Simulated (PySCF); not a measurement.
System: C2H6LaP5.

Input file:

```
mol = gto.M(atom='''
La     0.00000    -0.92501    -1.31561
P      0.00000     1.75168     0.60516
P     -1.74909     0.57349     0.98899
P     -1.07763    -1.37246     1.62049
P      1.07763    -1.37246     1.62049
P      1.74909     0.57349     0.98899
C      2.00379     0.00525    -2.46033
H      1.81709     1.05293    -2.79410
H      3.02574    -0.03422    -2.02971
H      1.99708    -0.63833    -3.38283
C     -2.00379     0.00525    -2.46033
H     -1.99708    -0.63833    -3.38283
H     -3.02574    -0.03422    -2.02971
H     -1.81709     1.05293    -2.79410''',
    basis={'La': 'lcecp-1-SVP', 'P': 'def2-SVP', 'C': 'def2-SVP', 'H': 'def2-SVP'},
    ecp={'La': 'lcecp-1-SVP'},
    charge=0, spin=0)
mf = dft.RKS(mol, xc='B88,P86')
mf.grids.atom_grid = (75, 302)  # f atoms: at least (60, 302), unpruned
mf = mf.density_fit()  # La AutoAux, P def2-universal-JKFIT, C def2-universal-JKFIT, H def2-universal-JKFIT
mf.conv_tol = 1e-09; mf.max_cycle = 55
mf.kernel(dm0)
```

Run with:

```sh
OMP_NUM_THREADS=4 python run.py
```

Core potentials replace the inner electrons of La.

Level of theory: PySCF 2.14.0, RKS BP86, La lcecp-1-SVP with ECP46, P def2-SVP, C def2-SVP, H def2-SVP; non-relativistic Hamiltonian with scalar-relativistic core potentials where named; density fitting.

What can the converged electron density and electron localisation function tell about the bonding?

P–P (2.14 Å): ρ is about 0.82 e/Å³ halfway; the ELF peaks at about 0.85 between the atoms; a covalent bond.

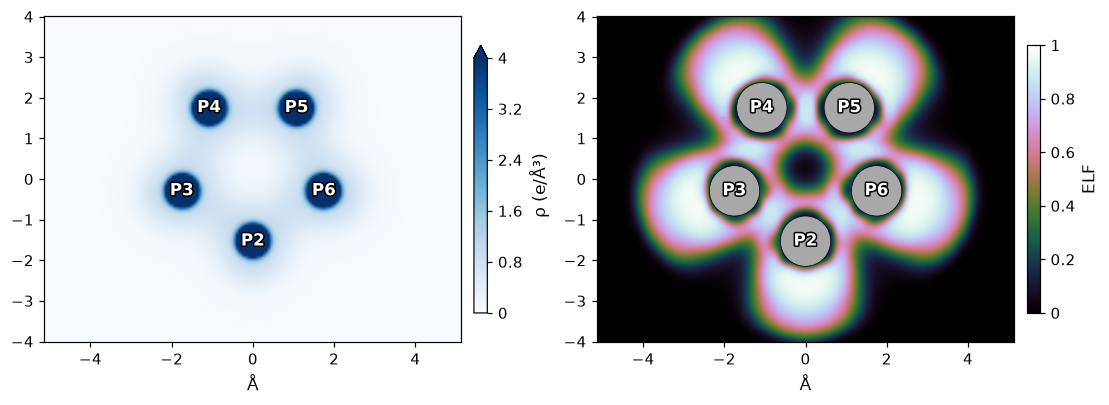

Computed electron density and electron localisation function on the plane of atoms P3, P4 and P5, in this order. Grey discs cover the atomic cores in the ELF map. 

Cost: the PySCF run behind this (14 atoms in its input) took 28 s (wall time) on 4 threads of AMD EPYC 9R45 (Zen 5). The host was shared with other jobs, which can slow a run.
